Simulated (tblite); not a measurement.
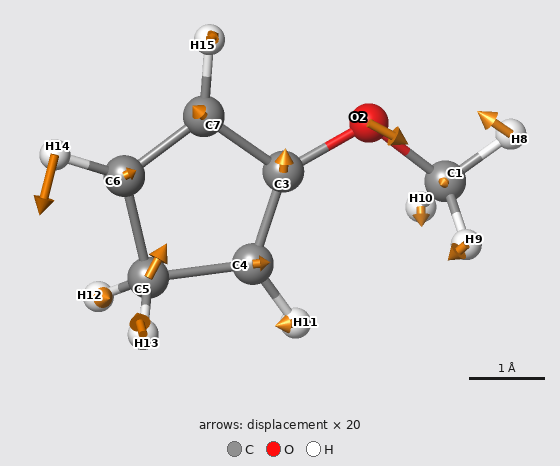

A relaxation of C$_{6}$H$_{8}$O. The starting structure is drawn; orange arrows show the displacements, 20 times their true length. The two geometries are superimposed by the best rigid fit.

Style: ball-and-stick. Shown at a tilt.

These are results of GFN2-xTB geometry optimisation, gas phase in tblite 0.8.0, not measurements. 

> What happened in the run?

Over 15 geometry steps the energy falls by 0.061 eV. H14 moves most after the best rigid fit: 0.043 Å. Largest moves by element: H 0.043 Å, O 0.032 Å, C 0.026 Å. Some distances before and after: C1–O2 1.439 → 1.406 Å, C5–C6 1.509 → 1.493 Å, C4–H11 1.087 → 1.073 Å, C3–C4 1.334 → 1.345 Å. Among the angles between lasting bonds that change: H12–C5–H13 110.0° → 107.0°, O2–C3–C4 133.5° → 131.1°, O2–C3–C7 117.2° → 119.4°. The run took 0.07 s on 1 thread of Intel(R) Xeon(R) Platinum 8488C, on a shared host.
